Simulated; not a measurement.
**One crystal, many levels of theory: SnSSe/SnSSe (1T multilayer)**

What gap does each level of theory give for SnSSe/SnSSe (1T multilayer), and in what time?

Method: density functionals, hybrids and G0W0, plane waves, PAW.

### Step 1. Set-up

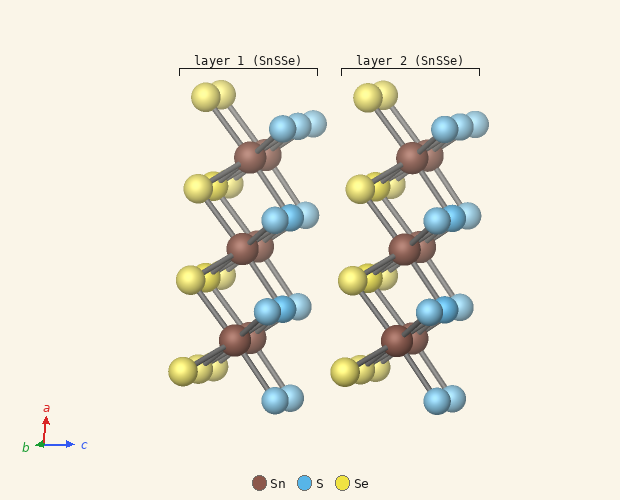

The starting structure, seen from the side, with the c axis across the page (tin brown, sulfur blue, selenium yellow). 2×1×1 cells are drawn. Some periodic images of atoms are drawn too.

The cell holds 6 atoms: 2 Sn, 2 S and 2 Se. Its edges and angles: a = 3.754 Å, b = 3.754 Å, c = 41.200 Å, α = 90.0°, β = 90.0°, γ = 120.0°. Regions: layer 1 (SnSSe), 3 atoms (1 Sn, 1 S and 1 Se); layer 2 (SnSSe), 3 atoms (1 Sn, 1 S and 1 Se). Vacuum lies along c.

The structure was relaxed with PBE-D3(BJ). At the settings of the band run the largest force is still 0.10 eV/Å. The runs that relaxed it are not among those shown. The Coulomb interaction is cut off across the vacuum.

The logs state that the PAW files were generated under PBE.

### Step 2. PBE on the 6×6×1 mesh

Levels along a band path and on the mesh show where this functional puts the band edges.

This step: DFT, PBE, plane waves, PAW; PAW set soft_1.

Contents of input.yaml:

```yaml
crystal:
  lattice:
    - [3.7538107982, 0.0, 0.0]
    - [-1.8769053991, 3.2508955122, 0.0]
    - [0.0, 0.0, 41.2]
  atoms:
    - { symbol: Sn, position: [0.0, 0.0, 0.4302469674] }
    - { symbol: S, position: [0.3333333333, 0.6666666667, 0.4656831609] }
    - { symbol: Se, position: [0.6666666667, 0.3333333333, 0.391043092] }
    - { symbol: Sn, position: [0.0, 0.0, 0.5735173922] }
    - { symbol: S, position: [0.3333333333, 0.6666666667, 0.608956908] }
    - { symbol: Se, position: [0.6666666667, 0.3333333333, 0.5343560143] }
  periodic: [true, true, false]
kpoints:
  mp_grid: { grid: [6, 6, 1] }
  band_path:
    path:
      - [0, 0, 0]
      - [0.5, 0, 0]
      - [0.3333333333333, 0.3333333333333, 0]
      - [0, 0, 0]
    npoints: 10
hamiltonian:
  xc: pbe
  pseudopotentials: { kind: paw, paw: { folder: soft_1 } }
scf:
  occupations: { method: fermi_dirac, width: 0.02 }
  n_extra_bands: 6
output:
  eigenvalues: true
  forces: true
  stress: true
  write_density: true
  write_potential: true
  elf: true
  volumetric_format: npy
```

The run is started by

```
dft run input.yaml --threads 4 --pin off --max-ram 17510MiB --backend cpu --events-out ev --progress --plain --runs-dir out
```

Numbers of over 12 decimals in the logs are rounded to 6 here.

Output:

```text
scf.n_extra_bands = 6 over 36 filled bands (N_el = 72.0): the run solves 42 bands
Engine: dft, aarch64-unknown-linux-gnu
Pseudopotentials: kind: paw
Pseudopotential: Sn, paw, valence charge 14, recommended cutoff 420 eV (normal), soft_1/Sn.paw
Pseudopotential: S, paw, valence charge 6, recommended cutoff 420 eV (normal), soft_1/S.paw
Pseudopotential: Se, paw, valence charge 16, recommended cutoff 420 eV (normal), soft_1/Se.paw
Functional definition: PBE
  parameter kappa = 0.804
  parameter beta = 0.066725
  exchange = pbe_x(kappa = kappa, mu = beta*pi^2/3)
  correlation = pbe_c(beta = beta)
Crystal: 6 atoms, lattice volume = 502.774 Å³
Basis set: ecut = 420 eV, 9893 PW (Γ), exchange–correlation on 54×54×576 points (8 copies of the dense FFT grid, shifted against one another)
Bands: 42, of which v1, the nominal top of the filled ones, is band 36 counted from 1 (35 counted from 0)
Symmetry: 6 space group operations
Space group: P3m1 (ITA 156), of the structure as read, at distance tolerance 8.0e-5 Å
k-points: 7 of 36 (time reversal used)
Non-local potential: Sn, projectors of the file, l = 0: 2, l = 1: 2, l = 2: 2, l = 3: 1
Non-local potential: S, projectors of the file, l = 0: 2, l = 1: 2, l = 2: 1
Non-local potential: Se, projectors of the file, l = 0: 2, l = 1: 2, l = 2: 3, l = 3: 1
PAW form: soft (Blöchl's): semilocal exchange-correlation on the pseudo side does not see the compensation charge
PAW one-centre angular grid: Sn, 590 points (default); XC on 64 Gauss nodes
PAW one-centre angular grid: S, 110 points (default); XC on 64 Gauss nodes
PAW one-centre angular grid: Se, 590 points (default); XC on 64 Gauss nodes
Initial density: superposition of atomic densities (neutral atoms: chi_scale 0, normalization atom)
Initial wavefunctions: pseudopotential atomic-orbital guess
Functional: x = pbe(κ = 0.804, μ = 0.219515), c = pbe(β = 0.066725)
SCF iter   1: F=—  HF=-24793.673367 eV  |F-HF|=—  |Δ(HF+E_count)|=         —  Δρ=1.91e-2  dr2=2.99e0  ethr=3.10e-3  ⟨swp⟩=17.9  Hψ=1951  notcnv=0
preconditioner: auto → Resta (q_TF=auto, 1.973 Å⁻¹)  ε∞=1.6  [insulator: Δε(μ)=1.154 eV  Ē_g=14.886 eV  σ=0.020 eV  W_gap=1.00  n_scr=54 (ndim 8)  ℏωp=11.9 eV  f_vac=0.694  D(μ)=0.00/eV (n_scr^D=0)  ε∞_Penn≈1.6  vacuum switching on, ρ_ref=1.6e-2 e/Å³]
SCF iter   2: F=—  HF=-24792.982345 eV  |F-HF|=—  |Δ(HF+E_count)|=   6.91e-1  Δρ=8.70e-3  dr2=1.19e0  ethr=3.10e-3  ⟨swp⟩=4.3  Hψ=586  notcnv=0  defer=13
SCF iter   3: F=—  HF=-24793.263719 eV  |F-HF|=—  |Δ(HF+E_count)|=   2.81e-1  Δρ=9.04e-3  dr2=1.34e1  ethr=1.66e-3  ⟨swp⟩=4.4  Hψ=506  notcnv=0  defer=11  recentre
SCF iter   4: F=—  HF=-24792.914597 eV  |F-HF|=—  |Δ(HF+E_count)|=   3.49e-1  Δρ=4.96e-3  dr2=4.68e-1  ethr=1.66e-3  ⟨swp⟩=4.6  Hψ=755  notcnv=0  defer=8
SCF iter   5: F=—  HF=-24792.887650 eV  |F-HF|=—  |Δ(HF+E_count)|=   2.69e-2  Δρ=2.13e-3  dr2=1.31e-1  ethr=6.50e-4  ⟨swp⟩=3.6  Hψ=428  notcnv=0  defer=9
SCF iter   6: F=—  HF=-24792.880212 eV  |F-HF|=—  |Δ(HF+E_count)|=   7.44e-3  Δρ=1.16e-3  dr2=4.10e-2  ethr=1.82e-4  ⟨swp⟩=3.0  Hψ=439  notcnv=0  defer=13
SCF iter   7: F=—  HF=-24792.876009 eV  |F-HF|=—  |Δ(HF+E_count)|=   4.20e-3  Δρ=3.90e-4  dr2=1.29e-3  ethr=5.69e-5  ⟨swp⟩=4.3  Hψ=435  notcnv=0  defer=13
SCF iter   8: F=—  HF=-24792.876056 eV  |F-HF|=—  |Δ(HF+E_count)|=   4.65e-5  Δρ=1.82e-4  dr2=1.12e-3  ethr=1.79e-6  ⟨swp⟩=3.7  Hψ=648  notcnv=0  defer=12
SCF iter   9: F=—  HF=-24792.875908 eV  |F-HF|=—  |Δ(HF+E_count)|=   1.48e-4  Δρ=6.48e-5  dr2=1.37e-4  ethr=1.55e-6  ⟨swp⟩=2.4  Hψ=390  notcnv=0  defer=11
SCF iter  10: F=—  HF=-24792.875900 eV  |F-HF|=—  |Δ(HF+E_count)|=   7.91e-6  Δρ=2.59e-5  dr2=8.22e-6  ethr=1.90e-7  ⟨swp⟩=2.9  Hψ=462  notcnv=0  defer=11
SCF iter  11: F=—  HF=-24792.875987 eV  |F-HF|=—  |Δ(HF+E_count)|=   8.71e-5  Δρ=1.75e-5  dr2=4.04e-6  ethr=1.14e-8  ⟨swp⟩=3.0  Hψ=582  notcnv=0  defer=11
SCF iter  12: F=—  HF=-24792.875986 eV  |F-HF|=—  |Δ(HF+E_count)|=   6.99e-7  Δρ=7.98e-6  dr2=1.33e-6  ethr=5.61e-9  ⟨swp⟩=2.6  Hψ=423  notcnv=0  defer=11
SCF iter  13: F=-24792.875986 eV  HF=-24792.875986 eV  |F-HF|=1.92e-8  |Δ(HF+E_count)|=   1.70e-7  Δρ=2.18e-6  dr2=4.42e-8  ethr=1.39e-10  ⟨swp⟩=26.1  Hψ=3333  notcnv=0
SCF 1 converged in 13 iterations: F = -24792.875986 eV  dr2 = 4.42e-8
[...]
NSCF: frozen V_eff on 31 k-points
SCF converged after 13 iterations
Free energy (F): -24792.875986 eV
Harris-Foulkes:  -24792.875986 eV  (|F-HF|=1.92e-8)
Internal energy: -24792.875986 eV  (E = F + TS)
E sigma→0 (E₀):  -24792.875986 eV
Fermi energy:    -5.711692 eV
--- Per-component energies (eV) ---
  E_band       = -1960.816655
  E_kinetic    = 768.238153
  E_local      = -262858.029156  (includes V_loc(G=0)·N_el)
  E_nonlocal   = -349.527177
  E_hartree    = 131015.875745
  E_xc         = -597.539453
  E_vxc        = -504.085726  (∫ρ·V_xc dr)
  E_paw        = -14220.596728  (= ΣΔE_a)
  E_vpaw       = -1049.136288  (= ΣTr[D̂ρ^β])
  E_aug_tail   = -0.000163  (compensation charges beyond the density's cutoff)
  E_ewald      = 121448.702794
  E_smearing   = -0.000000  (= −TS)
  E_closure    = -0.000000  (closes the sum)
  Σ components = -24792.875986   (vs F -24792.875986, Δ=0.00e0)
--- Forces (eV/Å), atoms counted from 1 ---
  atom   1  Sn    -0.00000000    -0.00000000    -0.06157628
  atom   2  S      0.00000000     0.00000000    -0.02361267
  atom   3  Se    -0.00000000    -0.00000000    -0.09621806
  atom   4  Sn     0.00000000    -0.00000000     0.07094405
  atom   5  S      0.00000000     0.00000000     0.08072700
  atom   6  Se     0.00000000    -0.00000000     0.02972924
  max |Σ_I F_I| component: 6.72e-6 eV/Å
--- 2D stress c σ (N/m, compression-positive) ---
        2.382541       0.000000       0.000000
        0.000000       2.382541       0.000000
        0.000000       0.000000       0.000000
  P = ½ c Tr σ = 2.3825 N/m
--- Band table (eV; the first three rows and the last of 7) ---
  k-point 0: bands = [... 32 lower, -6.2835, -6.2835, -6.1163, -6.1163, -4.6999, -3.9077, -2.9820, -2.7161, ... 2 higher]
  k-point 1: bands = [... 32 lower, -7.3092, -6.5491, -6.3871, -6.1636, -4.0117, -3.6982, -2.2188, -1.8500 (-1.8500°), ... 2 higher]
  k-point 2: bands = [... 32 lower, -7.2343, -6.7281, -6.6599, -6.3711, -4.8778, -4.4979, -1.9829, -1.6683, ... 2 higher]
  k-point 6: bands = [... 32 lower, -7.5737, -7.4116, -6.8465, -6.7221, -4.5350, -3.8688, -1.1267, -1.0187, ... 2 higher]
  ° read free of the cell's end (the report's vacuum.weakly_bound_levels)
```

Run time: 17 s. Hardware: 4 threads of Arm Neoverse V1, shared host; peak memory 1 GiB; 66 s of CPU time.

Numbers from this step:

| Property | Result |
| --- | --- |
| filled bands | 36 |
| gap | 0.8119 eV |
| valence top at | k = (0.050, 0.000, 0.000) |
| conduction bottom at | M |
| least direct gap | 1.180 eV |
| cell height | 41.2 Å |
| thickness between outer atoms | 8.978 Å |
| ionisation potential (top face) | 6.382 eV |
| electron affinity (top face) | 5.570 eV |

Over mesh and path the gap is 0.812 eV, from k = (0.050, 0.000, 0.000) to k = (0.500, 0.000, 0.000). The least direct gap found is 1.180 eV, at k = (0.500, 0.000, 0.000).

### Step 3. PBE+SOC on the 6×6×1 mesh

This run has two-component orbitals with spin-orbit coupling.

This step: DFT, PBE with spin-orbit coupling, plane waves, PAW; PAW set soft_1.

Changes to input.yaml since step 2:

```diff
@@ -17,13 +17,16 @@
     path:
-      - [0, 0, 0]
-      - [0.5, 0, 0]
-      - [0.3333333333333, 0.3333333333333, 0]
-      - [0, 0, 0]
-    npoints: 10
+      - [0.0, 0.0, 0.0]
+      - [0.5, 0.0, 0.0]
+      - [0.3333333333, 0.3333333333, 0.0]
+      - [0.05, 0.0, 0.0]
+    npoints: 1
 hamiltonian:
   xc: pbe
-  pseudopotentials: { kind: paw, paw: { folder: soft_1 } }
+  pseudopotentials: { kind: paw_fr, paw: { folder: soft_1 } }
 scf:
   occupations: { method: fermi_dirac, width: 0.02 }
-  n_extra_bands: 6
+  n_extra_bands: 12
+magnetization:
+  noncollinear: true
+  spin_orbit: true
 output:
@@ -32,5 +35 @@
   stress: true
-  write_density: true
-  write_potential: true
-  elf: true
-  volumetric_format: npy
```

Output:

```text
[...]
non-collinear run that drives no moment, with spin-orbit: no starting moment large enough to seed its density (crystal.atoms[].spin), no starting occupations that ask for one, no magnetisation constraint and no magnetic field, so the semilocal B_xc is pinned to zero
Crystal: 6 atoms, lattice volume = 502.774 Å³
Basis set: ecut = 420 eV, 9893 PW (Γ), exchange–correlation on 54×54×576 points (8 copies of the dense FFT grid, shifted against one another)
Bands: 84, of which v1, the nominal top of the filled ones, is band 72 counted from 1 (71 counted from 0)
Symmetry: 6 space group operations + 6 with time reversal
[...]
k-points: 7 of 36 (time reversal used)
Projection manifold: j_resolved (fully-relativistic pseudo-atomic orbitals)
[...]
atom   3  Se    -0.00000000    -0.00000000    -0.09991510
  atom   4  Sn     0.00000000    -0.00000000     0.07696089
  atom   5  S      0.00000000     0.00000000     0.07802004
  atom   6  Se     0.00000000    -0.00000000     0.02628507
  max |Σ_I F_I| component: 2.16e-5 eV/Å
--- 2D stress c σ (N/m, compression-positive) ---
        2.382688       0.000000       0.000000
        0.000000       2.382688       0.000000
        0.000000       0.000000       0.000000
  P = ½ c Tr σ = 2.3827 N/m
--- Band table (eV; the first three rows and the last of 7) ---
  k-point 0: bands = [... 68 lower, -6.1412, -6.1412, -5.9741, -5.9741, -4.6884, -4.6884, -3.8957, -3.8957, ... 8 higher]
  k-point 1: bands = [... 68 lower, -6.3744, -6.3679, -6.1510, -6.1329, -4.0323, -3.9869, -3.7185, -3.6665, ... 8 higher]
  k-point 2: bands = [... 68 lower, -6.6503, -6.6416, -6.3539, -6.3519, -4.8888, -4.8552, -4.5075, -4.4751, ... 8 higher]
  k-point 6: bands = [... 68 lower, -6.9155, -6.7981, -6.7190, -6.6981, -4.5640, -4.4967, -3.9008, -3.8246, ... 8 higher]
  ° read free of the cell's end (the report's vacuum.weakly_bound_levels)
[key lines of the parts left out:]
SCF converged after 11 iterations
Magnetization: |M| = 0.0000 μB,  M = (+0.0000, +0.0000, +0.0000) μB
Free energy (F): -24797.493342 eV
Fermi energy:    -5.645678 eV
```

The job ended after 62 s (4 threads; peak memory 3.1 GiB; 4.1 min of CPU time).

Numbers from this step:

```yaml
gap: 0.6787 eV
valence_top_at: Γ
conduction_bottom_at: M
least_direct_gap: 1.179 eV
cell_height: 41.2 Å
thickness_between_outer_atoms: 8.978 Å
ionisation_potential_top_face: 6.245 eV
electron_affinity_top_face: 5.566 eV
```

Over mesh and listed points the gap is 0.679 eV, from k = Γ to k = (0.500, 0.000, 0.000). The least direct gap found is 1.179 eV, at k = (0.500, 0.000, 0.000). PBE+SOC against PBE: 0.679 − 0.812 = −0.133 eV. Mesh, set of files and cutoff are the same, but the valence top lies at another k point, so this need not be the shift of one pair of states. The spin-orbit run sees mesh and listed points alone, so its gap is an upper bound: the coupling can move an edge off these points, the more so as this crystal has no centre of inversion, and the change over the zone, its sign included where it is small, is not known.

### Step 4. HSE06 on the 6×6×1 mesh

HSE06 mixes in a quarter of exact exchange at short range.

This step: DFT, HSE06, plane waves, PAW; PAW set soft_1.

Changes to input.yaml since step 3:

```diff
@@ -23,13 +23,8 @@
 hamiltonian:
-  xc: pbe
-  pseudopotentials: { kind: paw_fr, paw: { folder: soft_1 } }
+  xc: hse06
+  pseudopotentials: { kind: paw, paw: { folder: soft_1 } }
 scf:
-  occupations: { method: fermi_dirac, width: 0.02 }
-  n_extra_bands: 12
-magnetization:
-  noncollinear: true
-  spin_orbit: true
+  occupations: { method: fixed }
+  n_extra_bands: 6
 output:
   eigenvalues: true
-  forces: true
-  stress: true
```

Output:

```text
[...]
davidson cushion auto → on  (no smearing: the cushion is to keep the highest requested band from converging to the state above it; pin scf.eigensolver.cushion to override)
Crystal: 6 atoms, lattice volume = 502.774 Å³
Basis set: ecut = 420 eV, 9893 PW (Γ)
Bands: 42, of which v1, the nominal top of the filled ones, is band 36 counted from 1 (35 counted from 0)
Symmetry: 6 space group operations
[...]
k-points: 7 of 36 (time reversal used)
[...]
k-point 0: bands = [... 32 lower, -6.8661, -6.8661, -6.6542, -6.6542, -4.4805, -3.6553, -2.7218, -2.4102, ... 2 higher]
  k-point 1: bands = [... 32 lower, -7.9774, -7.1789, -6.9741, -6.7078, -3.7753, -3.4131, -1.9131, -1.4943, ... 2 higher]
  k-point 2: bands = [... 32 lower, -7.9464, -7.3680, -7.2723, -6.9404, -4.7232, -4.2948, -1.6607, -1.3171, ... 2 higher]
  k-point 6: bands = [... 32 lower, -8.3120, -8.1002, -7.5150, -7.3432, -4.3334, -3.5823, -0.7622, -0.6123, ... 2 higher]
  the weakly bound empty levels are not read free of the cell's end (exact_exchange)
[key lines of the parts left out:]
Free energy (F): -24805.190028 eV
Fermi energy:    -6.654213 eV
```

Wall time 4.8 min (4 threads); peak memory 9.1 GiB; 18 min of CPU time.

This step gave:

```
gap                             : 1.470 eV
valence top at                  : k = (0.050, 0.000, 0.000)
conduction bottom at            : M
least direct gap                : 1.884 eV
ionisation potential (top face) : 6.940 eV
electron affinity (top face)    : 5.470 eV
exact-exchange fraction         : 0.25
```

Over mesh and listed points the gap is 1.470 eV, from k = (0.050, 0.000, 0.000) to k = (0.500, 0.000, 0.000). The least direct gap found is 1.884 eV, at k = (0.500, 0.000, 0.000). HSE06 against PBE: 1.470 − 0.812 = +0.658 eV, with the same mesh, files and cutoff, and both edges at the same k points. The program's warnings for this run: metallic iterate.

(Continued in part 2 of 2.)

[Paths, hosts, dates, memory and timing lines, banners, echoed tables and standing remarks are left out of the program output.]

[Logs are printed without paths, hosts, clocks, repeated set-up lines and the standing remarks that a program may print on its own settings, such as how far it seeks lower states.]

[Runs of the session that timed out or met a known fault of the program may be left out.]

[Cells called generated may have been cut or substituted from an entry of the Crystallography Open Database or the Materials Project.]

[Hosts, paths, dates, database ids (printed as entryN), source tags and the programs' standing remarks are cut or masked in the printed files.]
